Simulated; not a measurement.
CH$_{5}$OSe: several calculations on one system

**1. Relaxation**

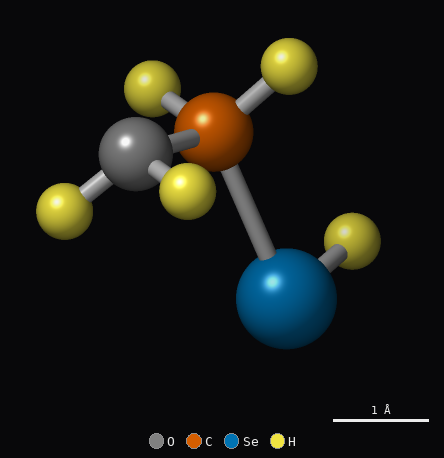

Starting structure of CH₅OSe (charge +1). Style: ball-and-stick. Shown from a free direction.

The run was meant to prepare an end point of a later path (torsion) calculation, from a guessed geometry; whether the relaxed structure still is that end point isn't judged here.

Theory: RKS B3LYP-D4/def2-SVP.

The input:
```yaml
crystal:
  periodic: [false, false, false]
  atoms:
    - { symbol: O, position_ang: [-0.30333, 1.07601, -0.69876] }
    - { symbol: C, position_ang: [0.45539, 0.03729, -0.00243] }
    - { symbol: Se, position_ang: [-0.81398, -1.32029, 0.80327] }
    - { symbol: H, position_ang: [-0.83505, 0.67808, -1.42689] }
    - { symbol: H, position_ang: [-0.89972, 1.54257, -0.06796] }
    - { symbol: H, position_ang: [1.11382, -0.42945, -0.73799] }
    - { symbol: H, position_ang: [1.04403, 0.53274, 0.77169] }
    - { symbol: H, position_ang: [0.23883, -2.11694, 1.35907] }
total_charge: 1
basis:
  gaussian: { orbitals: def2-SVP }
hamiltonian:
  xc: b3lyp
  dispersion: d4
relax:
  f_tol: 0.015
  max_steps: 40
```

Launched with:
```bash
dft run input.yaml --threads 1 --pin off --max-ram 2048MiB --backend cpu --events-out ev --progress --plain --runs-dir out
```

Where does the relaxation end?

H8 moves most after the best rigid fit: 1.13 Å. Largest moves by element: H 1.13 Å, Se 0.85 Å, C 0.26 Å, O 0.15 Å. Near-neighbour distances that change, for instance: O1–C2 1.463 → 1.593 Å, C2–Se3 2.026 → 1.904 Å, Se3–H8 1.432 → 1.479 Å. Among the angles between lasting bonds that change: O1–C2–H6 107.2° → 100.8°, Se3–C2–H7 111.1° → 116.2°, O1–C2–Se3 109.9° → 114.2°. Among other motions, groups turn about C2–Se3 by about 95°. The energy falls by 10.9 kcal/mol in 25 accepted moves (26 points after the start). The largest force component goes from 1.5 to 0.01 eV/Å. The line search rejected the trial step at point 16 of the run, counted from 0. The forces were under the threshold at step 5 (counted from 0), but the run went on from there.

Step by step:

```
step  E − E(0), kcal/mol  largest force component, eV/Å      note
   0                0.00                         1.4503          
   1               -1.50                         0.6412          
   2               -2.36                         0.2663          
   3               -2.48                         0.0936          
   4               -2.50                         0.1372          
   5               -2.51                         0.0053          
   6               -2.51                         0.0142          
   7               -2.52                         0.0153          
   8               -2.73                         0.1086          
   9               -3.52                         0.5098          
  10               -4.52                         0.9322          
  11               -7.06                         0.5988          
  12               -9.02                         0.3476          
  13              -10.26                         0.2616          
  14              -10.59                         0.2491          
  15              -10.62                         0.0399          
  16              -10.60                         0.2758  rejected
  17              -10.65                         0.1025          
  18              -10.69                         0.1537          
  19              -10.72                         0.1128          
  20              -10.73                         0.1294          
  21              -10.78                         0.3352          
  22              -10.86                         0.0433          
  23              -10.88                         0.0167          
  24              -10.88                         0.0600          
  25              -10.88                         0.0317          
  26              -10.88                         0.0100
```

The structure at the end:

```xyz
8

O    -0.3741    1.0216   -0.5769
C     0.6209   -0.1293   -0.1036
Se   -0.2405   -1.7641    0.3556
H    -0.9834    0.7217   -1.2872
H    -0.9218    1.3872    0.1507
H     1.2446   -0.2428   -0.9976
H     1.1628    0.3756    0.7035
H    -0.5086   -1.3698    1.7554
```

After the run, drawn alike:

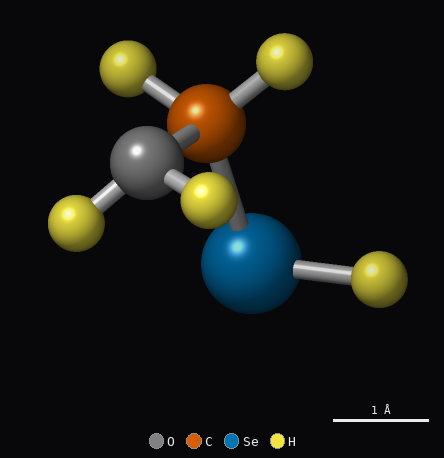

**2. Relaxation**

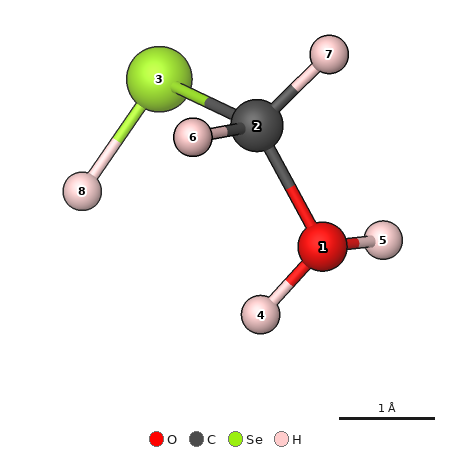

This is the input geometry for a relaxation of CH5OSe (charge +1). A ball-and-stick model, seen at a tilt.

The run was meant to prepare an end point of a later path (torsion) calculation, from a guessed geometry; whether the relaxed structure still is that end point isn't judged here.

These are results of an electronic-structure code, RKS B3LYP-D4/def2-SVP, not measurements.

Input file:
```yaml
crystal:
  periodic: [false, false, false]
  atoms:
    - { symbol: O, position_ang: [-0.30333, 1.07601, -0.69876] }
    - { symbol: C, position_ang: [0.45539, 0.03729, -0.00243] }
    - { symbol: Se, position_ang: [-0.81398, -1.32029, 0.80327] }
    - { symbol: H, position_ang: [-0.83505, 0.67808, -1.42689] }
    - { symbol: H, position_ang: [-0.89972, 1.54257, -0.06796] }
    - { symbol: H, position_ang: [1.11382, -0.42945, -0.73799] }
    - { symbol: H, position_ang: [1.04403, 0.53274, 0.77169] }
    - { symbol: H, position_ang: [-1.38173, -1.68196, -0.46118] }
total_charge: 1
basis:
  gaussian: { orbitals: def2-SVP }
hamiltonian:
  xc: b3lyp
  dispersion: d4
relax:
  f_tol: 0.015
  max_steps: 40
output:
  orbitals: {}
```

Command:
```bash
dft run input.yaml --threads 1 --pin off --max-ram 2048MiB --backend cpu --events-out ev --progress --plain --runs-dir out
```

Predict the outcome.

The energy falls by 0.284 eV in 10 accepted moves (12 points after the start). The largest force component goes from 2 to 0.0083 eV/Å. The line search rejected the trial steps at points 3, 5 of the run, counted from 0. The forces were under the threshold at step 8 (counted from 0), but the run went on from there. The atom that moves furthest after the best rigid fit is H8 (0.42 Å). Largest moves by element: H 0.42 Å, C 0.13 Å, O 0.12 Å, Se 0.12 Å. Among the contacts that change: O1–C2 1.463 → 1.593 Å, C2–Se3 2.026 → 1.904 Å, Se3–H8 1.432 → 1.479 Å, O1–H4 0.986 → 0.981 Å. Among the angles between lasting bonds that change: O1–C2–H6 107.2° → 101.3°, Se3–C2–H6 111.1° → 116.2°, O1–C2–Se3 109.9° → 114.2°. Among other motions, groups turn about C2–Se3 by about 25°.

Step by step:

```json
{"step": "0", "E − E(0), eV": "0.0000", "largest force component, eV/Å": "1.9918", "note": ""}
{"step": "1", "E − E(0), eV": "-0.1545", "largest force component, eV/Å": "1.2060", "note": ""}
{"step": "2", "E − E(0), eV": "-0.2274", "largest force component, eV/Å": "0.7928", "note": ""}
{"step": "3", "E − E(0), eV": "-0.2061", "largest force component, eV/Å": "1.0720", "note": "rejected"}
{"step": "4", "E − E(0), eV": "-0.2744", "largest force component, eV/Å": "0.3078", "note": ""}
{"step": "5", "E − E(0), eV": "-0.2734", "largest force component, eV/Å": "0.1948", "note": "rejected"}
{"step": "6", "E − E(0), eV": "-0.2823", "largest force component, eV/Å": "0.0767", "note": ""}
{"step": "7", "E − E(0), eV": "-0.2831", "largest force component, eV/Å": "0.0307", "note": ""}
{"step": "8", "E − E(0), eV": "-0.2833", "largest force component, eV/Å": "0.0052", "note": ""}
{"step": "9", "E − E(0), eV": "-0.2834", "largest force component, eV/Å": "0.0277", "note": ""}
{"step": "10", "E − E(0), eV": "-0.2835", "largest force component, eV/Å": "0.0275", "note": ""}
{"step": "11", "E − E(0), eV": "-0.2835", "largest force component, eV/Å": "0.0197", "note": ""}
{"step": "12", "E − E(0), eV": "-0.2835", "largest force component, eV/Å": "0.0083", "note": ""}
```

Final geometry:

```xyz
8

O    -0.2872    1.1921   -0.6882
C     0.3776   -0.0690    0.0215
Se   -0.8689   -1.2372    0.8626
H    -0.7685    0.9694   -1.5139
H    -0.9110    1.6693   -0.0973
H     0.9613   -0.4958   -0.8013
H     1.0214    0.4249    0.7582
H    -1.1453   -2.0188   -0.3619
```

After the run, drawn alike:

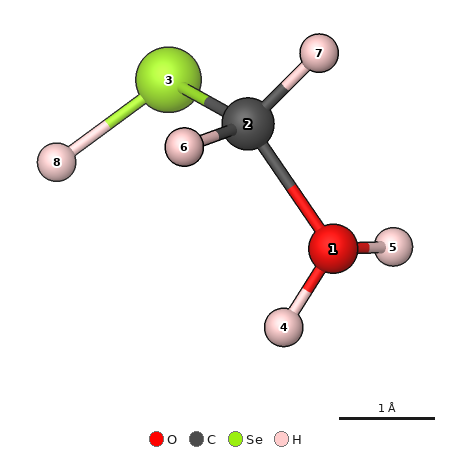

**3. Path**

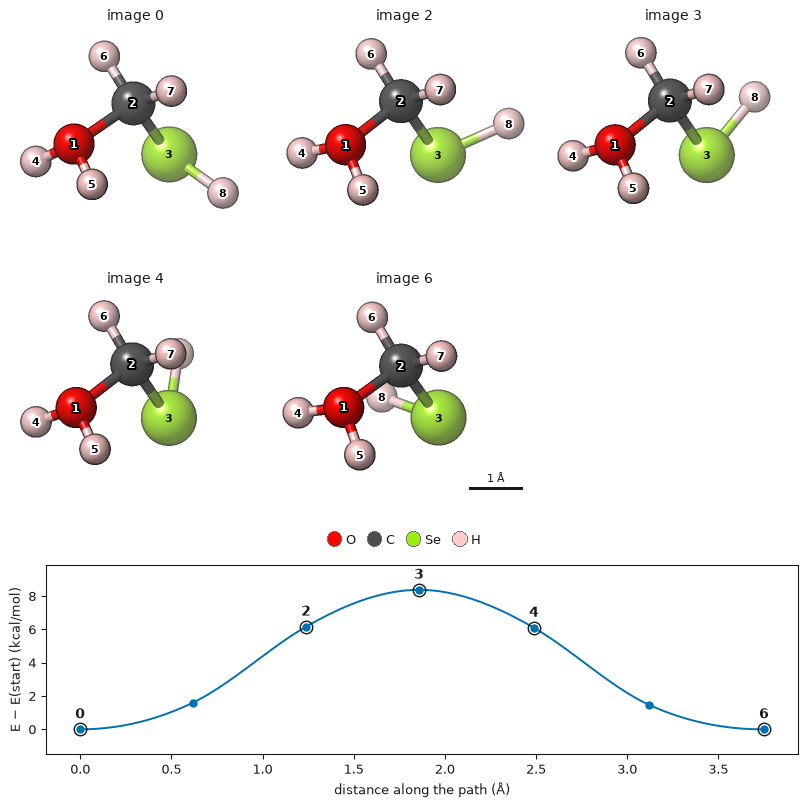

A nudged-elastic-band calculation for CH$_{5}$OSe (charge +1). Images are numbered from 0 (start) to 6 (end). The picture is a ball-and-stick view, seen at a tilt.

Level of theory: RKS B3LYP-D4/def2-SVP. Set-up: 5 movable images; climbing image; force threshold 0.03 eV/Å; iteration limit 60; starting path through a guess of the saddle point.

Question: Describe the mechanism and the energy profile.

Answer: The motion is a rotation about the C2–Se3 bond by about 190°. No bond forms or breaks between the ends. Bond angles that change up to the highest image, for instance: O1–C2–Se3 114.2° → 108.4°, C2–Se3–H8 94.7° → 91.2°. The two ends have the same energy, and the highest point, image 3, lies 8.4 kcal/mol above the start. The band converged in 14 iterations. The largest component of the band force went from 110 to 0.029 eV/Å. The climbing image converged on the top of the path. Its vibrational analysis gives one imaginary mode (300i cm⁻¹), as a transition state must have.

The run took 79 s on 1 thread of AMD EPYC 9R45 96-Core Processor (Zen 5) (shared host), peak memory 0.19 GiB.
